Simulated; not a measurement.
**CH$_{2}$SeSi (SMILES C#[Si][SeH]): density, localisation and related maps**

The calculation's input:

```
crystal:
  periodic: [false, false, false]
  atoms:
    - {symbol: C, position_ang: [-1.074463, -1.155514, 0.313162]}
    - {symbol: Si, position_ang: [0.183567, -0.352235, -0.383713]}
    - {symbol: Se, position_ang: [0.760805, 1.709157, 0.313879]}
    - {symbol: H, position_ang: [-1.728746, -2.006643, 0.415395]}
    - {symbol: H, position_ang: [1.858847, 1.805225, -0.658724]}
basis:
  gaussian: {orbitals: def2-TZVPP}
hamiltonian: {xc: pbe0, dispersion: d4}
output: {orbitals: {seedname: orbitals}}
```

Run with:

```sh
dft run in.yaml --threads 2 --pin off --events-out ev --progress --plain --max-ram 4352MiB
```

Geometry: PBE0-D4/def2-TZVP.

The calculation used an electronic-structure code, RKS PBE0-D4/def2-TZVPP.

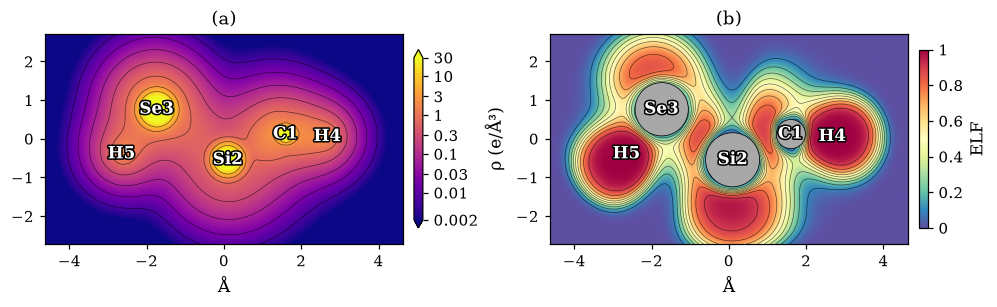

Figure 1. (a) total electron density; (b) ELF on the molecular plane. Grey discs cover the atomic cores in the ELF map.

Question: Read the bonding off the picture.

Answer: Atoms in the plane: C, Si, Se and H. C–Si (1.65 Å): ρ is about 1.2 e/Å³ halfway; the ELF peaks at about 0.85 between the atoms: localised, covalent bonding. Si–Se (2.25 Å): the density is about 0.71 e/Å³ at the midpoint, with its minimum of 0.62 e/Å³ about 0.8 Å from Si; the ELF peaks at about 0.85 between the atoms (localised, covalent bonding). C–H (1.08 Å): ρ is about 2.1 e/Å³ halfway; the ELF climbs to about 1 towards the hydrogen, as it does in any bond to H: a covalent bond by its length. Se–H (1.47 Å): ρ is about 1.4 e/Å³ halfway; the ELF climbs to about 1 towards the hydrogen. The ELF also peaks beside Si2 and Se3, away from the bonds: lone-pair regions.

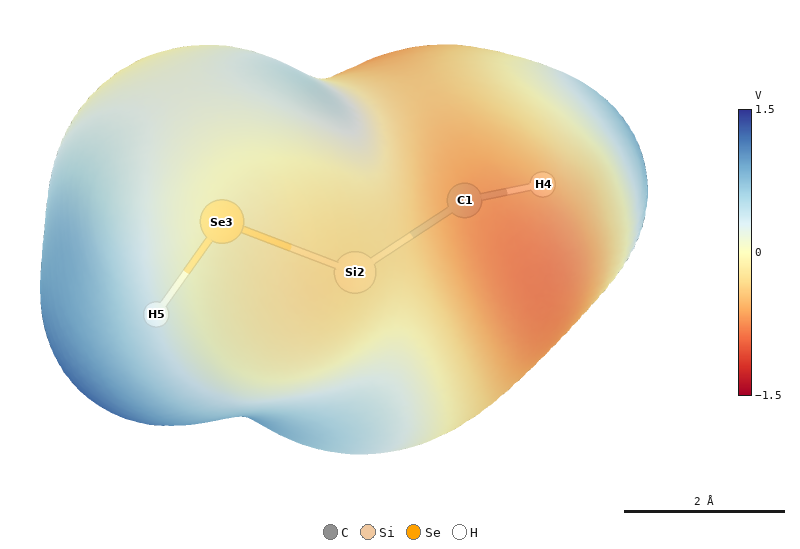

Figure 2. The molecular electrostatic potential painted on the density surface at 0.001 e/bohr³, seen at a tilt; red is negative and blue positive.

Question: Which sites attract a positive test charge, and which a negative one?

Answer: A positive charge is drawn to the negative regions and a negative charge to the positive ones. The most negative region (about −0.9 V) lies over C1 and Si2, the most positive (about +1.2 V) over H5.

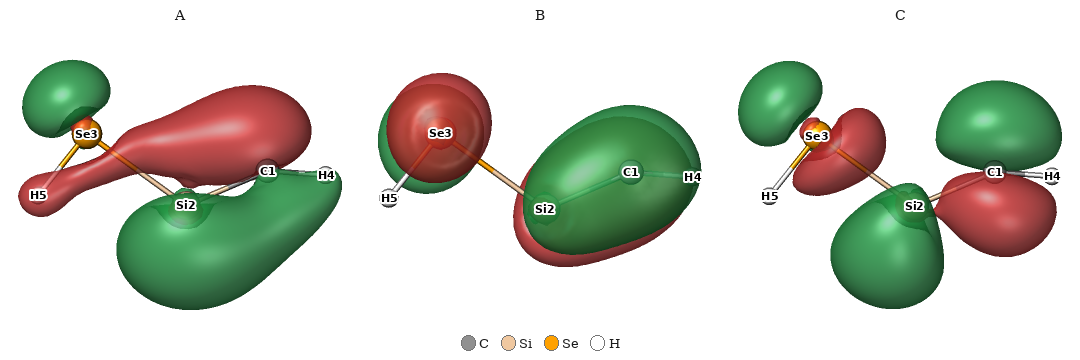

Figure 3. Three frontier orbitals at ±0.1 Å⁻³ᐟ² (green and red are the two phases), in no order.

Question: Order the three orbitals by energy and name them.

Answer: A is the HOMO−1 (−7.33 eV). By Hirshfeld shares it lies mainly on Si2 (about 50 %), C1 (about 35 %) and Se3 (about 10 %); it is symmetric in the molecular plane (an in-plane orbital: σ, lone-pair or in-plane π type). B is the HOMO (−6.48 eV). By Hirshfeld shares it lies mainly on C1 (about 50 %), Si2 (about 25 %) and Se3 (about 20 %); it changes sign across the molecular plane (π type); π-bonding across C1–Si2; π-antibonding (a node) across Si2–Se3. C is the LUMO (−3.40 eV). It lies mainly on C1 (about 40 %), Si2 (about 35 %) and Se3 (about 15 %); it is symmetric in the molecular plane (an in-plane orbital: σ, lone-pair or in-plane π type).

Question: What is the HOMO–LUMO gap?

Answer: 3.08 eV between the orbital energies.

The PBE0-D4/def2-TZVPP run behind this (5 atoms in its input) took 2.8 s (wall time) on 2 threads of Arm Neoverse V1. The host was shared, and the program was a development build.
